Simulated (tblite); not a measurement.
# Geometry relaxation of C₂H₂ClFSi (part 1 of 2)

- system: C₂H₂ClFSi, SMILES FC1=C[SiH]1Cl
- method: GFN1-xTB, R-SCC (tblite 0.8.0)

The geometry comes from this level: GFN2-xTB.

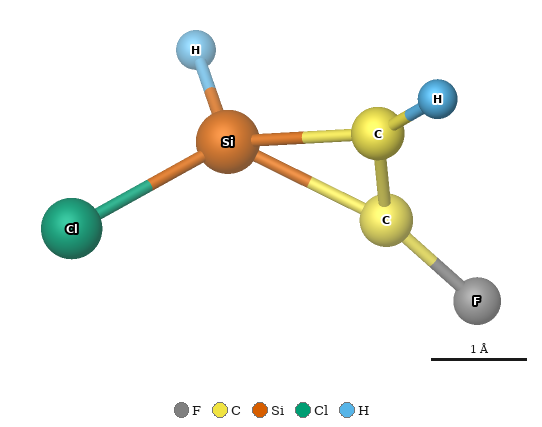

*The starting structure (ball-and-stick view, seen at a tilt).*

Summary:

```tsv
quantity	value
outcome	converged
total energy	−16.539223 hartree
basis functions	34
largest force	0.001 eV/Å
HOMO	−11.34 eV
LUMO	−7.07 eV
dipole moment	2.42 D
hardware	1 thread of Intel Xeon @ 2.50GHz (Skylake/Cascade Lake), 189 GiB of memory available, shared host
wall time	1.7 s
peak memory	0.084 GiB
```

The input (script.py):
```python
# GFN1-xTB geometry optimisation
import json
import numpy as np
from tblite.interface import Calculator
from tblite.interface import symbols_to_numbers
from scipy.optimize import minimize

symbols = list(map(str, np.loadtxt("molecule.xyz", skiprows=2, usecols=0, dtype=str, ndmin=1)))
numbers = np.array(symbols_to_numbers(symbols))
positions = np.loadtxt("molecule.xyz", skiprows=2, usecols=(1, 2, 3), ndmin=2) / 0.52917721

calc = Calculator("GFN1-xTB", numbers, positions, charge=0, uhf=0)
calc.set("verbosity", 0)
calc.set("accuracy", 0.01)
last, frames, energies, grads = [None], [], [], []

def fun(x):
    calc.update(x.reshape(-1, 3))
    last[0] = calc.singlepoint(last[0])
    return float(last[0].get('energy')), last[0].get('gradient').ravel()

def show(x):
    e, g = fun(x)
    frames.append(x.reshape(-1, 3).tolist())
    energies.append(e)
    grads.append(g.reshape(-1, 3).tolist())
    print(f"{len(energies) - 1:4d} {e:16.9f} {np.abs(g).max():12.3e} {np.linalg.norm(g):12.3e}")

print("step      energy/Eh       max grad     grad norm")
show(positions.ravel())
opt = minimize(fun, positions.ravel(), jac=True, method="BFGS", callback=show, options={"gtol": 3e-05, "maxiter": 500})
print("converged:", opt.success, "-", opt.message)
fun(opt.x)
wfn = last[0]
final = opt.x.reshape(-1, 3)
print("final geometry (angstrom)")
for s, p in zip(symbols, final * 0.529177210903):
    print(f"{s:<2} {p[0]:12.6f} {p[1]:12.6f} {p[2]:12.6f}")
print(f"E(total): {wfn.get('energy') * 627.5095:.8f} kcal/mol")
eps = np.atleast_2d(wfn.get("orbital-energies")) * 27.211386
occ = np.atleast_2d(wfn.get("orbital-occupations"))
filled = occ.sum(axis=0) if eps.shape[0] == 1 else occ[0]
homo = np.nonzero(filled > 0.5)[0].max()
print(f"HOMO {eps[0, homo]:.4f} eV")
if homo + 1 < eps.shape[1]:
    print(f"LUMO {eps[0, homo + 1]:.4f} eV, gap {eps[0, homo + 1] - eps[0, homo]:.4f} eV")
mu = wfn.get("dipole") * 2.541746
print(f"|mu|: {np.linalg.norm(mu):.4f} D, components " + " ".join(f"{c:.4f}" for c in mu))
q = wfn.get("charges")
print("Charges:", " ".join(f"{s}{i + 1}={c:+.4f}" for i, (s, c) in enumerate(zip(symbols, q))))
out = {k: np.asarray(wfn.get(k)).tolist() for k in ("energy", "gradient", "charges", "dipole", "orbital-energies", "orbital-occupations")}
out.update(symbols=symbols, positions=(positions * 0.529177210903).tolist(), final=final.tolist(), frames=frames, step_energies=energies, grads=grads, success=bool(opt.success))
json.dump(out, open("results.json", "w"))
```

File molecule.xyz:
```
7

F     -0.998850    -1.618840     1.368160
C     -0.367800    -0.726090     0.593530
C      0.838280    -0.146450     0.631170
Si    -0.167500     0.451280    -0.833960
Cl    -1.044190     2.251160    -0.850440
H      1.700480    -0.178810     1.271070
H      0.039580    -0.032250    -2.179530
```

Launched with:
```bash
python script.py
```

Log:
```
step      energy/Eh       max grad     grad norm
   0    -16.535428420    3.404e-02    5.326e-02
   1    -16.537160929    1.308e-02    2.566e-02
   2    -16.537823500    7.184e-03    1.299e-02
   3    -16.538042901    6.321e-03    1.217e-02
   4    -16.538367249    7.161e-03    1.158e-02
   5    -16.538618222    6.341e-03    1.106e-02
   6    -16.538792773    5.153e-03    1.000e-02
   7    -16.538973620    4.406e-03    8.652e-03
   8    -16.539088801    3.022e-03    6.818e-03
   9    -16.539151415    2.369e-03    4.240e-03
  10    -16.539172962    1.406e-03    2.674e-03
  11    -16.539182766    9.873e-04    2.014e-03
  12    -16.539189063    8.122e-04    1.758e-03
  13    -16.539194378    6.832e-04    1.683e-03
  14    -16.539199521    8.141e-04    1.720e-03
  15    -16.539205057    8.715e-04    1.800e-03
  16    -16.539210977    8.452e-04    1.766e-03
  17    -16.539215937    6.702e-04    1.418e-03
  18    -16.539218564    5.035e-04    8.826e-04
  19    -16.539219518    2.883e-04    5.761e-04
  20    -16.539220005    2.342e-04    5.284e-04
  21    -16.539220585    2.761e-04    5.997e-04
  22    -16.539221340    4.203e-04    6.670e-04
  23    -16.539222044    3.871e-04    5.701e-04
  24    -16.539222457    1.861e-04    3.884e-04
  25    -16.539222672    1.615e-04    3.213e-04
  26    -16.539222858    1.585e-04    3.347e-04
  27    -16.539223066    2.383e-04    3.334e-04
  28    -16.539223225    1.867e-04    2.486e-04
  29    -16.539223301    7.015e-05    1.550e-04
  30    -16.539223334    7.025e-05    1.326e-04
  31    -16.539223367    7.132e-05    1.456e-04
  32    -16.539223412    1.031e-04    1.599e-04
  33    -16.539223453    8.002e-05    1.302e-04
  34    -16.539223473    3.865e-05    6.827e-05
  35    -16.539223478    1.743e-05    3.740e-05
converged: True - Optimization terminated successfully.
final geometry (angstrom)
F     -0.903758    -1.612305     1.412500
C     -0.399741    -0.722157     0.554613
C      0.838130    -0.129218     0.596947
Si    -0.190007     0.468218    -0.822230
Cl    -1.046900     2.267406    -0.889172
H      1.648793    -0.251782     1.303023
H      0.053484    -0.020162    -2.155680
E(total): -10378.51985496 kcal/mol
HOMO -11.3423 eV
LUMO -7.0691 eV, gap 4.2732 eV
|mu|: 2.4235 D, components 0.5093 1.1214 -2.0872
Charges: F1=-0.2495 C2=+0.1772 C3=-0.1630 Si4=+0.2728 Cl5=-0.0413 H6=+0.0419 H7=-0.0381
```

Trajectory as extended XYZ (Å, eV, eV/Å), 36 frames, from step=0 to step=35:
```
7
Properties=species:S:1:pos:R:3:forces:R:3 step=0 energy=-449.95193
F    -0.9989   -1.6188    1.3682    0.4306   0.0747   0.2473
C    -0.3678   -0.7261    0.5935   -1.7504  -0.2974  -0.9557
C     0.8383   -0.1464    0.6312    1.1802   0.8769  -0.4444
Si   -0.1675    0.4513   -0.8340   -0.1185  -0.2719   0.6718
Cl   -1.0442    2.2512   -0.8504    0.1086  -0.1632  -0.0477
H     1.7005   -0.1788    1.2711    0.1053  -0.2441   0.3907
H     0.0396   -0.0323   -2.1795    0.0442   0.0249   0.1379
7
Properties=species:S:1:pos:R:3:forces:R:3 step=1 energy=-449.99907
F    -0.9944   -1.6181    1.3707    0.3421   0.0324   0.2350
C    -0.3858   -0.7291    0.5837   -0.2303   0.2741  -0.6728
C     0.8504   -0.1374    0.6266   -0.3351   0.1933  -0.5497
Si   -0.1687    0.4485   -0.8270   -0.0453  -0.1764   0.4346
Cl   -1.0431    2.2495   -0.8509    0.0879  -0.1379  -0.0471
H     1.7016   -0.1813    1.2751    0.1569  -0.2311   0.4074
H     0.0400   -0.0320   -2.1781    0.0239   0.0456   0.1926
7
Properties=species:S:1:pos:R:3:forces:R:3 step=2 energy=-450.01710
F    -0.9884   -1.6174    1.3747    0.3694   0.1560   0.0764
C    -0.3944   -0.7263    0.5716    0.0248   0.0433  -0.1684
C     0.8495   -0.1321    0.6177   -0.1835  -0.0551  -0.1098
Si   -0.1697    0.4452   -0.8190   -0.1076   0.1049  -0.1126
Cl   -1.0415    2.2471   -0.8517    0.0707  -0.1133  -0.0413
H     1.7040   -0.1852    1.2818   -0.1851  -0.1941   0.1207
H     0.0405   -0.0313   -2.1751    0.0112   0.0581   0.2350
7
Properties=species:S:1:pos:R:3:forces:R:3 step=3 energy=-450.02307
F    -0.9819   -1.6151    1.3768    0.3251   0.1416   0.0579
C    -0.3976   -0.7255    0.5658    0.1199  -0.0008  -0.0285
C     0.8481   -0.1308    0.6140   -0.1106  -0.1084   0.0119
Si   -0.1714    0.4457   -0.8182   -0.0861   0.1334  -0.2044
Cl   -1.0402    2.2449   -0.8525    0.0293  -0.0328  -0.0422
H     1.7022   -0.1889    1.2853   -0.2921  -0.1750   0.0205
H     0.0408   -0.0303   -2.1712    0.0146   0.0422   0.1848
7
Properties=species:S:1:pos:R:3:forces:R:3 step=4 energy=-450.03190
F    -0.9677   -1.6099    1.3808    0.2165   0.0689   0.0670
C    -0.4007   -0.7243    0.5571    0.1902  -0.0409   0.1056
C     0.8450   -0.1304    0.6088    0.0009  -0.1090   0.0891
Si   -0.1751    0.4481   -0.8197   -0.0169   0.1011  -0.1831
Cl   -1.0380    2.2418   -0.8542   -0.0520   0.1278  -0.0459
H     1.6949   -0.1967    1.2903   -0.3682  -0.1452  -0.0736
H     0.0415   -0.0285   -2.1631    0.0295  -0.0026   0.0410
7
Properties=species:S:1:pos:R:3:forces:R:3 step=5 energy=-450.03873
F    -0.9510   -1.6042    1.3860    0.0960  -0.0266   0.0979
C    -0.4011   -0.7235    0.5498    0.1576  -0.0671   0.1568
C     0.8418   -0.1312    0.6045    0.0919  -0.0375   0.0578
Si   -0.1786    0.4514   -0.8230    0.0474   0.0482  -0.0524
Cl   -1.0367    2.2408   -0.8566   -0.1160   0.2548  -0.0491
H     1.6830   -0.2065    1.2945   -0.3261  -0.1179  -0.0830
H     0.0426   -0.0268   -2.1551    0.0491  -0.0538  -0.1280
7
Properties=species:S:1:pos:R:3:forces:R:3 step=6 energy=-450.04348
F    -0.9383   -1.6007    1.3908    0.0216  -0.0913   0.1227
C    -0.3993   -0.7236    0.5464    0.0690  -0.0694   0.1308
C     0.8402   -0.1321    0.6018    0.1128   0.0380  -0.0228
Si   -0.1805    0.4542   -0.8255    0.0581   0.0336   0.0526
Cl   -1.0373    2.2433   -0.8589   -0.1221   0.2650  -0.0488
H     1.6710   -0.2148    1.2966   -0.1974  -0.0999  -0.0199
H     0.0441   -0.0264   -2.1513    0.0580  -0.0760  -0.2146
7
Properties=species:S:1:pos:R:3:forces:R:3 step=7 energy=-450.04840
F    -0.9245   -1.5984    1.3979   -0.0286  -0.1317   0.1300
C    -0.3963   -0.7246    0.5448   -0.0427  -0.0483   0.0636
C     0.8396   -0.1326    0.5981    0.0773   0.0938  -0.1074
Si   -0.1817    0.4580   -0.8273    0.0250   0.0464   0.1021
Cl   -1.0396    2.2496   -0.8621   -0.0842   0.1852  -0.0452
H     1.6559   -0.2251    1.2990    0.0000  -0.0776   0.0835
H     0.0465   -0.0270   -2.1504    0.0532  -0.0678  -0.2266
7
Properties=species:S:1:pos:R:3:forces:R:3 step=8 energy=-450.05153
F    -0.9157   -1.5986    1.4044   -0.0287  -0.1171   0.1013
C    -0.3945   -0.7259    0.5448   -0.0835  -0.0108   0.0117
C     0.8401   -0.1318    0.5944    0.0202   0.0730  -0.1004
Si   -0.1822    0.4613   -0.8276   -0.0235   0.0580   0.0576
Cl   -1.0423    2.2564   -0.8649   -0.0343   0.0817  -0.0408
H     1.6457   -0.2330    1.3017    0.1150  -0.0534   0.1260
H     0.0488   -0.0284   -2.1530    0.0349  -0.0314  -0.1554
7
Properties=species:S:1:pos:R:3:forces:R:3 step=9 energy=-450.05324
F    -0.9112   -1.6004    1.4094   -0.0017  -0.0683   0.0496
C    -0.3943   -0.7269    0.5454   -0.0623   0.0230  -0.0068
C     0.8408   -0.1306    0.5914   -0.0177   0.0097  -0.0228
Si   -0.1828    0.4642   -0.8273   -0.0546   0.0457  -0.0114
Cl   -1.0444    2.2616   -0.8670    0.0006   0.0092  -0.0373
H     1.6413   -0.2382    1.3047    0.1218  -0.0286   0.0918
H     0.0506   -0.0296   -2.1567    0.0139   0.0093  -0.0631
7
Properties=species:S:1:pos:R:3:forces:R:3 step=10 energy=-450.05382
F    -0.9105   -1.6022    1.4114    0.0203  -0.0280   0.0114
C    -0.3951   -0.7270    0.5460   -0.0288   0.0317   0.0022
C     0.8411   -0.1301    0.5905   -0.0242  -0.0272   0.0334
Si   -0.1836    0.4655   -0.8273   -0.0502   0.0172  -0.0342
Cl   -1.0452    2.2635   -0.8681    0.0077  -0.0063  -0.0362
H     1.6418   -0.2398    1.3065    0.0723  -0.0162   0.0372
H     0.0513   -0.0299   -2.1590    0.0030   0.0288  -0.0137
7
Properties=species:S:1:pos:R:3:forces:R:3 step=11 energy=-450.05409
F    -0.9105   -1.6034    1.4121    0.0291  -0.0051  -0.0100
C    -0.3959   -0.7266    0.5464   -0.0086   0.0260   0.0157
C     0.8411   -0.1303    0.5908   -0.0177  -0.0318   0.0508
Si   -0.1845    0.4661   -0.8276   -0.0306  -0.0100  -0.0228
Cl   -1.0453    2.2641   -0.8689    0.0048  -0.0015  -0.0358
H     1.6435   -0.2403    1.3076    0.0244  -0.0123  -0.0033
H     0.0516   -0.0296   -2.1603   -0.0014   0.0346   0.0054
7
Properties=species:S:1:pos:R:3:forces:R:3 step=12 energy=-450.05426
F    -0.9100   -1.6041    1.4124    0.0262   0.0028  -0.0180
C    -0.3966   -0.7260    0.5468   -0.0006   0.0153   0.0257
C     0.8408   -0.1308    0.5917   -0.0076  -0.0167   0.0418
Si   -0.1855    0.4662   -0.8281   -0.0089  -0.0269   0.0022
Cl   -1.0453    2.2644   -0.8700    0.0014   0.0037  -0.0349
H     1.6449   -0.2408    1.3082   -0.0077  -0.0120  -0.0264
H     0.0517   -0.0289   -2.1610   -0.0029   0.0337   0.0096
7
Properties=species:S:1:pos:R:3:forces:R:3 step=13 energy=-450.05441
F    -0.9089   -1.6047    1.4126    0.0145  -0.0004  -0.0158
C    -0.3972   -0.7253    0.5474    0.0011   0.0043   0.0300
C     0.8403   -0.1313    0.5927    0.0011   0.0073   0.0182
Si   -0.1865    0.4662   -0.8285    0.0089  -0.0300   0.0273
Cl   -1.0454    2.2648   -0.8714    0.0009   0.0024  -0.0329
H     1.6457   -0.2417    1.3086   -0.0234  -0.0132  -0.0351
H     0.0518   -0.0279   -2.1614   -0.0031   0.0295   0.0084
7
Properties=species:S:1:pos:R:3:forces:R:3 step=14 energy=-450.05455
F    -0.9072   -1.6053    1.4128   -0.0017  -0.0109  -0.0061
C    -0.3977   -0.7245    0.5483    0.0006  -0.0041   0.0278
C     0.8398   -0.1318    0.5938    0.0055   0.0305  -0.0092
Si   -0.1874    0.4658   -0.8284    0.0190  -0.0190   0.0419
Cl   -1.0454    2.2652   -0.8734    0.0037  -0.0060  -0.0294
H     1.6459   -0.2430    1.3086   -0.0241  -0.0143  -0.0321
H     0.0520   -0.0264   -2.1616   -0.0030   0.0238   0.0072
7
Properties=species:S:1:pos:R:3:forces:R:3 step=15 energy=-450.05470
F    -0.9054   -1.6062    1.4131   -0.0175  -0.0232   0.0073
C    -0.3983   -0.7237    0.5496    0.0007  -0.0091   0.0198
C     0.8393   -0.1318    0.5949    0.0051   0.0448  -0.0308
Si   -0.1883    0.4652   -0.8279    0.0204   0.0019   0.0403
Cl   -1.0453    2.2657   -0.8761    0.0078  -0.0173  -0.0242
H     1.6458   -0.2448    1.3082   -0.0138  -0.0141  -0.0213
H     0.0521   -0.0245   -2.1618   -0.0027   0.0171   0.0088
7
Properties=species:S:1:pos:R:3:forces:R:3 step=16 energy=-450.05486
F    -0.9037   -1.6075    1.4134   -0.0270  -0.0305   0.0187
C    -0.3989   -0.7229    0.5515    0.0022  -0.0107   0.0076
C     0.8388   -0.1313    0.5958    0.0011   0.0435  -0.0372
Si   -0.1889    0.4646   -0.8268    0.0140   0.0245   0.0224
Cl   -1.0452    2.2659   -0.8794    0.0100  -0.0245  -0.0173
H     1.6456   -0.2468    1.3074    0.0017  -0.0118  -0.0079
H     0.0522   -0.0221   -2.1618   -0.0022   0.0095   0.0138
```
